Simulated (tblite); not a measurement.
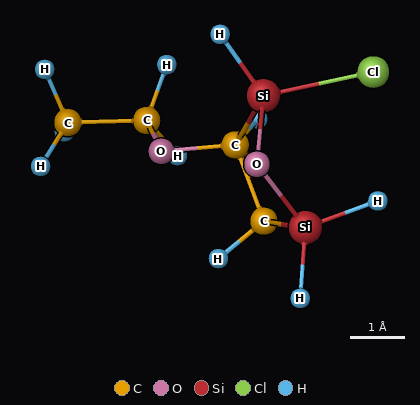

The input geometry (ball-and-stick view, seen at a tilt). Bond lengths as drawn: Cl–Si 2.11 Å, C–C 1.52 to 1.53 Å, C–H 1.10 to 1.15 Å, C–O 1.40 Å, C–Si 1.85 to 1.86 Å, H–Si 1.44 to 1.45 Å and O–Si 1.72 to 1.75 Å.

## C$_{4}$H$_{11}$ClO$_{2}$Si$_{2}$: geometry relaxation

C$_{4}$H$_{11}$ClO$_{2}$Si$_{2}$, computed with GFN2-xTB geometry optimisation, gas phase (tblite 0.8.0).

It belongs to a series of runs on one base structure; here: H on C replaced by OC2H5.

**The input**
```
{"job": {"kind": "relax", "xc": "GFN2-xTB", "basis": "xTB"}, "charge": 0, "multiplicity": 1}
C      3.177900    -0.055700    -0.804000
C      1.911800     0.297000    -0.046900
O      0.762200    -0.180200    -0.681600
C     -0.296000     0.230100     0.137200
C     -1.002000    -1.054200     0.586200
Si    -2.738000    -0.966600    -0.085200
O     -2.503700     0.023500    -1.475500
Si    -1.559000     1.276100    -0.709000
Cl    -2.871100     2.134100     0.699400
H      3.019600    -0.951600    -1.441200
H      3.949700    -0.265100    -0.041400
H      3.513300     0.832000    -1.363700
H      1.911900    -0.245400     0.964000
H      1.863700     1.396500     0.121800
H      0.119600     0.768400     1.014900
H     -0.976500    -1.075200     1.715900
H     -0.425500    -1.919200     0.193600
H     -3.542400    -0.201400     0.845000
H     -3.294600    -2.271100    -0.402000
H     -1.026000     2.238700    -1.640000
```

The first line tells a small driver script what to run in tblite; the rest is the geometry in Å.

Launched with:
```bash
OMP_NUM_THREADS=1 python <driver script> task.json out
```

**Log**
```
step      E/eV     max force
  0    -827.00855    2.873
  1    -827.37834    1.780
  2    -827.56881    0.932
  3    -827.64810    0.846
  4    -827.82672    0.860
  5    -827.89498    0.858
  6    -828.01467    0.636
  7    -828.07310    0.681
  8    -828.15378    0.592
  9    -828.20460    0.582
 10    -828.24838    0.487
 11    -828.28446    0.429
 12    -828.32177    0.437
 13    -828.35952    0.457
 14    -828.39111    0.371
 15    -828.40939    0.350
 16    -828.42559    0.312
 17    -828.44486    0.296
 18    -828.46495    0.343
 19    -828.48097    0.318
 20    -828.49283    0.244
 21    -828.50272    0.227
 22    -828.51170    0.265
 23    -828.52069    0.254
 24    -828.52844    0.216
 25    -828.53568    0.215
 26    -828.54321    0.210
 27    -828.55413    0.243
 28    -828.56221    0.205
 29    -828.57139    0.163
 30    -828.57713    0.150
 31    -828.58139    0.149
 32    -828.58525    0.145
 33    -828.58941    0.160
 34    -828.59309    0.128
 35    -828.59563    0.100
 36    -828.59717    0.123
 37    -828.59873    0.107
 38    -828.60056    0.107
 39    -828.60238    0.093
 40    -828.60368    0.095
 41    -828.60519    0.086
 42    -828.60684    0.079
 43    -828.60859    0.095
 44    -828.61007    0.082
 45    -828.61133    0.085
 46    -828.61257    0.081
 47    -828.61400    0.073
 48    -828.61566    0.100
 49    -828.61736    0.097
 50    -828.61885    0.103
 51    -828.62011    0.097
 52    -828.62140    0.082
 53    -828.62293    0.083
 54    -828.62458    0.116
 55    -828.62605    0.107
 56    -828.62715    0.069
 57    -828.62794    0.065
 58    -828.62860    0.063
 59    -828.62931    0.077
 60    -828.63026    0.077
 61    -828.63178    0.098
 62    -828.63282    0.076
 63    -828.63360    0.064
 64    -828.63414    0.072
 65    -828.63469    0.065
 66    -828.63529    0.059
 67    -828.63589    0.067
 68    -828.63648    0.059
 69    -828.63714    0.068
 70    -828.63786    0.057
 71    -828.63844    0.040
 72    -828.63876    0.034
 73    -828.63896    0.034
 74    -828.63920    0.049
 75    -828.63960    0.059
 76    -828.64019    0.056
 77    -828.64068    0.041
 78    -828.64103    0.042
 79    -828.64139    0.044
 80    -828.64191    0.047
 81    -828.64261    0.059
 82    -828.64339    0.074
 83    -828.64413    0.070
 84    -828.64488    0.064
 85    -828.64566    0.063
 86    -828.64645    0.057
 87    -828.64716    0.066
 88    -828.64780    0.061
 89    -828.64833    0.069
 90    -828.64904    0.072
 91    -828.65021    0.056
 92    -828.65142    0.092
 93    -828.65218    0.094
 94    -828.65257    0.104
 95    -828.65355    0.055
 96    -828.65402    0.040
 97    -828.65437    0.036
 98    -828.65453    0.032
 99    -828.65481    0.031
100    -828.65507    0.038
101    -828.65526    0.033
102    -828.65537    0.026
103    -828.65549    0.023
104    -828.65568    0.032
105    -828.65593    0.041
106    -828.65618    0.033
107    -828.65638    0.031
108    -828.65657    0.029
109    -828.65681    0.035
110    -828.65710    0.047
111    -828.65737    0.039
112    -828.65760    0.041
113    -828.65782    0.037
114    -828.65814    0.045
115    -828.65865    0.059
116    -828.65918    0.048
117    -828.65963    0.049
118    -828.66008    0.051
119    -828.66069    0.087
120    -828.66172    0.126
121    -828.66304    0.112
122    -828.66440    0.111
123    -828.66538    0.104
124    -828.66680    0.095
125    -828.66789    0.097
126    -828.66979    0.117
127    -828.67207    0.113
128    -828.67365    0.105
129    -828.67532    0.099
130    -828.67677    0.075
131    -828.67753    0.044
132    -828.67798    0.049
133    -828.67830    0.045
134    -828.67860    0.038
135    -828.67904    0.036
136    -828.67937    0.039
137    -828.67961    0.044
138    -828.67979    0.040
139    -828.67999    0.030
140    -828.68020    0.030
141    -828.68033    0.031
142    -828.68041    0.023
143    -828.68049    0.024
144    -828.68058    0.026
145    -828.68068    0.030
146    -828.68079    0.032
147    -828.68091    0.023
148    -828.68101    0.019
149    -828.68109    0.021
150    -828.68115    0.020
151    -828.68121    0.016
152    -828.68124    0.011
153    -828.68127    0.012
154    -828.68129    0.013
155    -828.68132    0.012
156    -828.68134    0.012
157    -828.68136    0.013
158    -828.68138    0.010
159    -828.68140    0.011
160    -828.68142    0.012
161    -828.68145    0.012
162    -828.68147    0.009
```

**Trajectory as extended XYZ (Å, eV, eV/Å), 5 of the 163 frames kept, from step=0 to step=162**
```
20
Properties=species:S:1:pos:R:3:forces:R:3 step=0 energy=-827.00855
C     3.1779   -0.0557   -0.8040    0.6120   0.0050   0.1500
C     1.9118    0.2970   -0.0469    0.6940  -0.8630   0.7950
O     0.7622   -0.1802   -0.6816    0.6280   1.2260  -0.3800
C    -0.2960    0.2301    0.1372   -0.1860  -0.7380   1.2500
C    -1.0020   -1.0542    0.5862    0.5420  -0.3920   1.6120
Si   -2.7380   -0.9666   -0.0852   -0.7540  -0.4750  -1.2700
O    -2.5037    0.0235   -1.4755    0.8760   0.9650   2.5600
Si   -1.5590    1.2761   -0.7090   -2.2210   0.0790  -1.5470
Cl   -2.8711    2.1341    0.6994    0.9840   0.2520  -0.7980
H     3.0196   -0.9516   -1.4412    0.1720   0.8180   0.3940
H     3.9497   -0.2651   -0.0414   -0.1760  -0.0620  -0.5780
H     3.5133    0.8320   -1.3637   -0.1290  -0.7060  -0.1630
H     1.9119   -0.2454    0.9640    0.3470   0.7760  -0.7290
H     1.8637    1.3965    0.1218   -0.0110  -0.4730  -0.0350
H     0.1196    0.7684    1.0149   -0.3350  -0.3130  -0.1810
H    -0.9765   -1.0752    1.7159   -0.0750  -0.3860  -1.0950
H    -0.4255   -1.9192    0.1936   -0.3360   0.5150   0.4030
H    -3.5424   -0.2014    0.8450   -0.4270  -0.3780   0.1170
H    -3.2946   -2.2711   -0.4020   -0.0020   0.1600  -0.3240
H    -1.0260    2.2387   -1.6400   -0.2040  -0.0100  -0.1810
20
Properties=species:S:1:pos:R:3:forces:R:3 step=40 energy=-828.60368
C     3.1015   -0.0793   -0.8260    0.0310  -0.0060   0.0380
C     2.0049    0.2950    0.1569    0.0150  -0.0050   0.0110
O     0.7758    0.2739   -0.5309   -0.0050   0.0140   0.0100
C    -0.3841    0.3590    0.2902   -0.0290  -0.0120   0.0170
C    -0.9689   -1.0390    0.6151   -0.0400  -0.0150  -0.0190
Si   -2.7665   -1.1413   -0.0341    0.0160   0.0110   0.0420
O    -2.9093    0.3567   -0.7098   -0.0100  -0.0440   0.0110
Si   -1.6416    1.3765   -0.7326   -0.0180  -0.0140  -0.0400
Cl   -2.1367    3.0879    0.1633   -0.0730   0.0490   0.0360
H     2.8828   -1.0527   -1.2581    0.0220   0.0370  -0.0300
H     4.0560   -0.1240   -0.3109    0.0560   0.0140  -0.0110
H     3.1540    0.6598   -1.6221   -0.0130  -0.0660   0.0190
H     1.9887   -0.4088    1.0018   -0.0100  -0.0600  -0.0300
H     2.1821    1.3039    0.5639    0.0090  -0.0030   0.0190
H    -0.1238    0.8643    1.2298    0.0430   0.0250  -0.0130
H    -0.8993   -1.2404    1.6854   -0.0320  -0.0020  -0.0310
H    -0.3478   -1.7903    0.1231    0.0230   0.0560  -0.0080
H    -3.7820   -1.1943    1.0134    0.0210   0.0110  -0.0180
H    -2.9579   -2.0894   -1.1270    0.0060   0.0330   0.0280
H    -1.2331    1.5934   -2.1042   -0.0130  -0.0210  -0.0300
20
Properties=species:S:1:pos:R:3:forces:R:3 step=81 energy=-828.64261
C     3.1124   -0.0811   -0.8018   -0.0030   0.0130   0.0160
C     1.9818    0.1487    0.1890   -0.0420   0.0200  -0.0370
O     0.8024    0.4280   -0.5371   -0.0310  -0.0100  -0.0380
C    -0.3847    0.4649    0.2411    0.0250  -0.0010   0.0160
C    -0.9039   -0.9535    0.5852    0.0300   0.0210   0.0230
Si   -2.7187   -1.1277    0.0221    0.0230  -0.0220  -0.0240
O    -2.8947    0.2921   -0.7914    0.0000   0.0100   0.0150
Si   -1.6947    1.3929   -0.8086   -0.0170  -0.0070  -0.0230
Cl   -2.3279    3.0452    0.1203   -0.0150   0.0050  -0.0260
H     2.9537   -1.0083   -1.3458   -0.0120   0.0110  -0.0090
H     4.0614   -0.1331   -0.2771    0.0270  -0.0160   0.0110
H     3.1412    0.7367   -1.5162    0.0050   0.0170   0.0150
H     1.8436   -0.7407    0.8194    0.0100  -0.0020   0.0180
H     2.2082    1.0032    0.8471    0.0330  -0.0130   0.0150
H    -0.1755    1.0048    1.1775    0.0310   0.0200   0.0110
H    -0.7793   -1.1556    1.6493   -0.0040  -0.0320   0.0080
H    -0.2678   -1.6676    0.0585   -0.0470  -0.0210  -0.0160
H    -3.6840   -1.0859    1.1121   -0.0240  -0.0070   0.0410
H    -2.9427   -2.1749   -0.9651   -0.0100   0.0060  -0.0100
H    -1.3358    1.6225   -2.1912    0.0190   0.0070  -0.0050
20
Properties=species:S:1:pos:R:3:forces:R:3 step=122 energy=-828.66440
C     3.1664    0.0694   -0.7354   -0.0160   0.0000   0.0440
C     1.9593    0.0402    0.1857    0.0050   0.0300   0.0410
O     0.8229    0.4256   -0.5558   -0.0160   0.0000  -0.0330
C    -0.3862    0.4406    0.1835    0.0010  -0.0400   0.0090
C    -0.8895   -0.9852    0.5236   -0.0140   0.0330   0.0090
Si   -2.7650   -1.0853    0.1755    0.0590   0.0480   0.0310
O    -2.9349    0.2875   -0.7145   -0.0560   0.0600  -0.0260
Si   -1.6916    1.3201   -0.9126    0.0030   0.0080  -0.0050
Cl   -2.2348    3.0981   -0.1823    0.0120  -0.0260  -0.0230
H     2.9978   -0.5873   -1.5815    0.0150  -0.0780  -0.0400
H     4.0548   -0.2476   -0.1963    0.0020  -0.0010  -0.0210
H     3.3096    1.0769   -1.1110    0.0390   0.0550  -0.0170
H     1.8174   -0.9619    0.6151    0.0360  -0.0460  -0.0590
H     2.1042    0.7389    1.0221    0.0100   0.0700   0.0850
H    -0.2159    0.9952    1.1231   -0.0140  -0.0370  -0.0170
H    -0.6309   -1.2494    1.5508   -0.0080  -0.0360  -0.0560
H    -0.3523   -1.6795   -0.1286   -0.0540   0.0140   0.0280
H    -3.5724   -0.9118    1.3781   -0.0240  -0.0080   0.0030
H    -3.2023   -2.1374   -0.7290    0.0270  -0.0580   0.0210
H    -1.3616    1.3637   -2.3234   -0.0050   0.0100   0.0260
20
Properties=species:S:1:pos:R:3:forces:R:3 step=162 energy=-828.68147
C     3.2236    0.2225   -0.6375   -0.0020   0.0020   0.0020
C     1.9646   -0.0386    0.1736    0.0030   0.0020   0.0000
O     0.8478    0.3622   -0.5922    0.0010  -0.0020  -0.0060
C    -0.3855    0.3629    0.1034    0.0020  -0.0040   0.0010
C    -0.9197   -1.0521    0.4145   -0.0010  -0.0020   0.0020
Si   -2.8222   -0.9966    0.3205    0.0000   0.0000   0.0040
O    -2.9876    0.3441   -0.6227   -0.0020   0.0010   0.0010
Si   -1.6843    1.2539   -0.9908    0.0090  -0.0020   0.0020
Cl   -2.0406    3.1241   -0.4006   -0.0060   0.0070   0.0010
H     3.1820   -0.3312   -1.5711   -0.0020  -0.0070  -0.0010
H     4.1004   -0.0872   -0.0755   -0.0020   0.0000   0.0030
H     3.3002    1.2813   -0.8686    0.0030   0.0030  -0.0010
H     1.8924   -1.1071    0.4270   -0.0020   0.0030   0.0010
H     1.9901    0.5330    1.1153    0.0040   0.0010   0.0030
H    -0.2511    0.9015    1.0584   -0.0030  -0.0030   0.0000
H    -0.5333   -1.4210    1.3649    0.0030   0.0000  -0.0040
H    -0.5406   -1.7210   -0.3622    0.0000   0.0030  -0.0020
H    -3.4723   -0.6975    1.5920    0.0030   0.0020  -0.0010
H    -3.4249   -2.0780   -0.4448   -0.0020  -0.0040  -0.0030
H    -1.4442    1.1554   -2.4164   -0.0040   0.0010  -0.0030
```

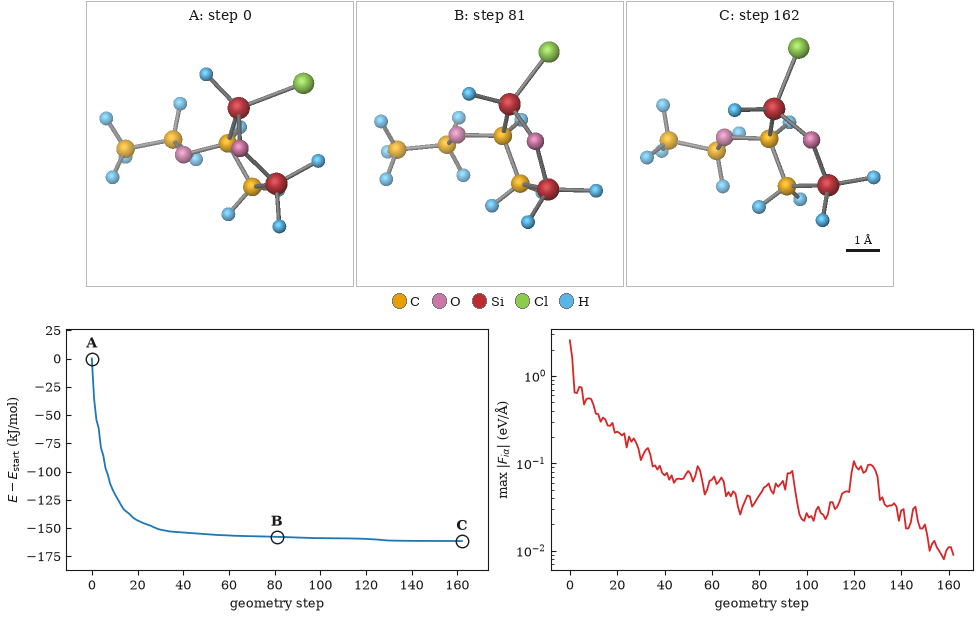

Frames of the relaxation (ball-and-stick view, seen at a tilt) above the curves, on which the letters mark them (steps are counted from 0).

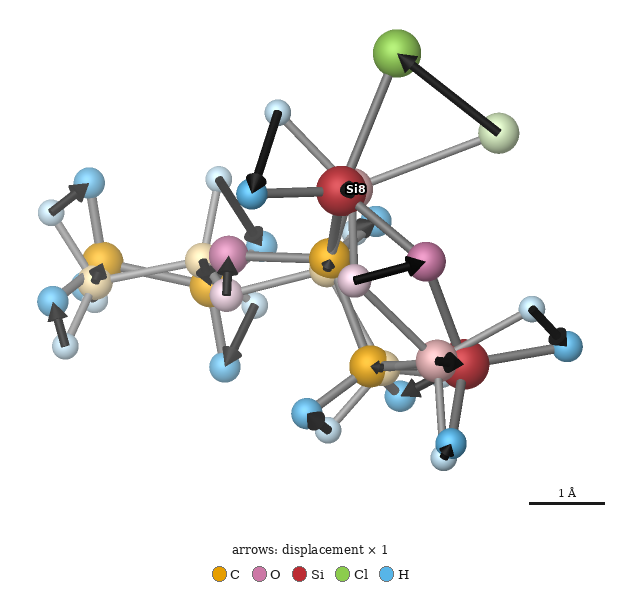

Start (faint) and end (solid) with the displacements as black arrows, at true length (ball-and-stick view, seen at a tilt). The two geometries are laid on each other by the best rigid fit. The largest move after the best rigid fit is that of Cl9, 1.74 Å. By element the largest moves are Cl 1.74 Å, H 1.44 Å, O 1.02 Å, Si 0.43 Å, C 0.40 Å. Distances before and after: O7–Si8 1.746 → 1.632 Å, Si8–Cl9 2.107 → 1.993 Å, Si6–O7 1.723 → 1.648 Å, C4–Si8 1.845 → 1.918 Å. Among the angles that change: Si6–O7–Si8 97.6° → 120.2°, C2–O3–C4 104.8° → 115.0°, O7–Si6–H19 113.1° → 105.2°. The energy falls by 161.4 kJ/mol in 162 geometry steps. The largest force component goes from 2.6 to 0.009 eV/Å. (Atoms are counted from 1 in the order of the input.)

**Summary**

```json
{"quantity": "outcome", "value": "converged"}
{"quantity": "total energy", "value": "−828.6815 eV"}
{"quantity": "hardware", "value": "1 CPU thread, shared host"}
{"quantity": "wall time", "value": "1.8 s"}
{"quantity": "peak memory", "value": "0.18 GiB"}
```

Hardware used: one thread of Arm Neoverse V1. The machine was shared with other jobs.
